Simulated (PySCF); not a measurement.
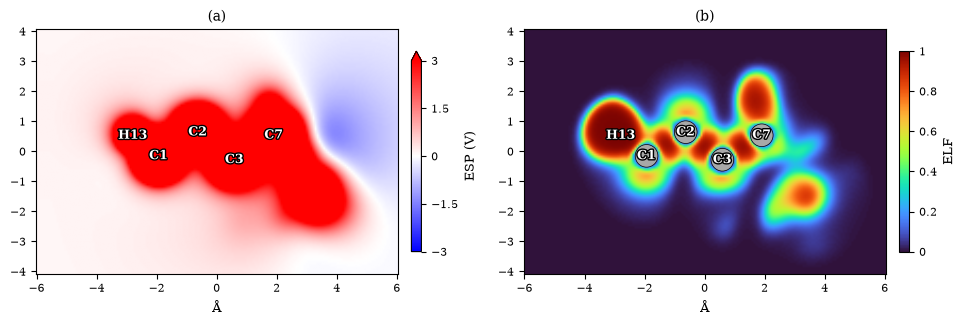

*C7H12O2S. (a) molecular electrostatic potential; (b) ELF on the plane of atoms C2, C1 and H13. Grey discs cover the atomic cores in the ELF map.*

Geometry: GFN2-xTB.

Method: PySCF, PBE0/pcSseg-1, SCF density, gas phase, non-relativistic.

The calculation's input:

```
{"job": {"kind": "nmr", "xc": "PBE0", "basis": "pcSseg-1"}, "charge": 0, "multiplicity": 1}
C      2.800102     0.173212    -0.301073
C      1.517603     0.195870    -1.125173
C      0.275697     0.319148    -0.242148
C     -0.005271    -0.950238     0.582056
C     -1.362821    -1.423601     0.041821
O     -1.477571    -0.875277    -1.235366
C     -1.009737     0.441073    -1.095793
O     -1.994975     1.267650    -0.523899
C     -2.334989     0.971970     0.792146
S     -2.756452    -0.794207     1.068124
H      2.878808     1.075105     0.302108
H      2.825860    -0.685387     0.365350
H      3.666487     0.122162    -0.955289
H      1.548465     1.048272    -1.807621
H      1.441304    -0.711777    -1.727870
H      0.380832     1.207284     0.386123
H      0.744884    -1.716086     0.387977
H     -0.047583    -0.767449     1.654118
H     -1.489701    -2.503242    -0.014991
H     -0.846858     0.850165    -2.095679
H     -3.230688     1.546244     1.027234
H     -1.533807     1.228494     1.496403
```

Launched as:

```sh
OMP_NUM_THREADS=1 python probes_run.py task.json out
```

**Read the bonding off the picture.**

Atoms in the plane: C and H. C–C (1.52 Å): the ELF peaks at about 0.95 between the atoms, as expected for a covalent bond. C–H (1.09 Å): the ELF climbs to about 1 towards the hydrogen, as it does in any bond to H: a covalent bond by its length. Outside the dense part of the molecule the potential is most negative (−1.4 V) near O8, which lies off the plane.

Run time: the PBE0/pcSseg-1 NMR shielding run behind this (22 atoms in its input) took 64 s on one thread of Arm Neoverse V1, with a peak memory of 1 GiB. The host was shared, so the time is rough.
